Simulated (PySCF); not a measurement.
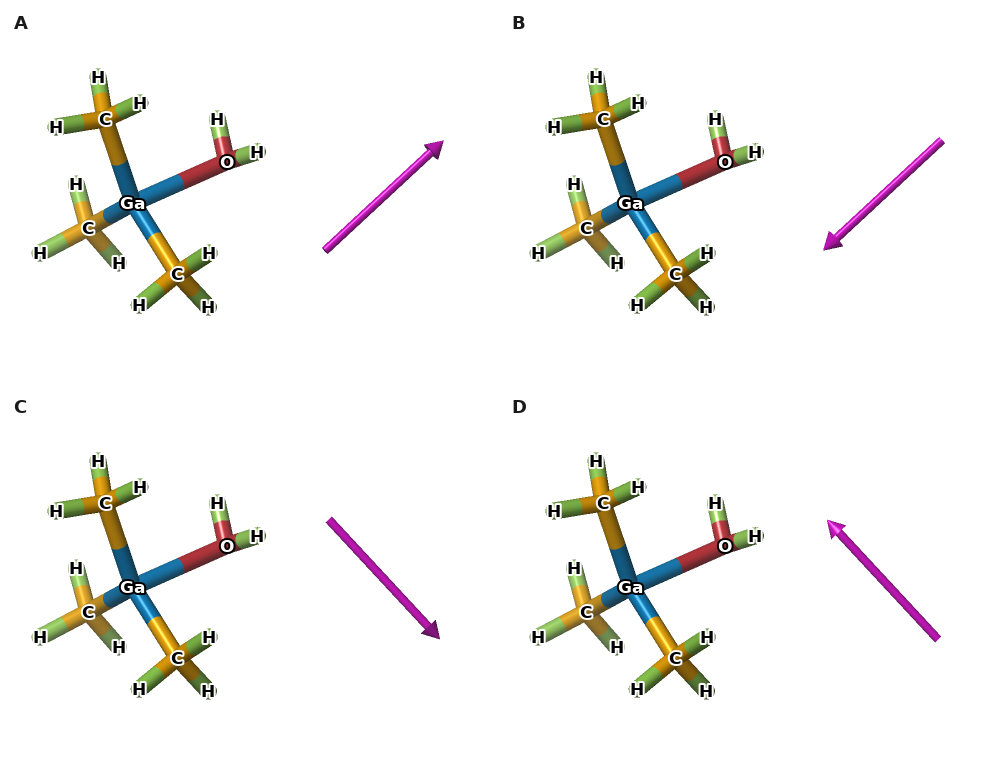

The same molecule four times, each with an arrow. Computed geometry: PBE0-D3(BJ)/def2-SVP optimisation. No frequency run is at hand to confirm it as a minimum. Level of theory: ωB97X-D/def2-SVPD, gas phase (PySCF 2.14.0).

> Which arrow points along the dipole moment, from the negative to the positive end?

A. The dipole moment is 3.37 D.

The TDDFT wB97X-D/def2-SVPD run behind this (16 atoms in its input) needed 49 s of wall time on one thread of Intel Xeon Platinum 8375C, with a peak memory of 0.96 GiB. The host was shared, so the time is rough.
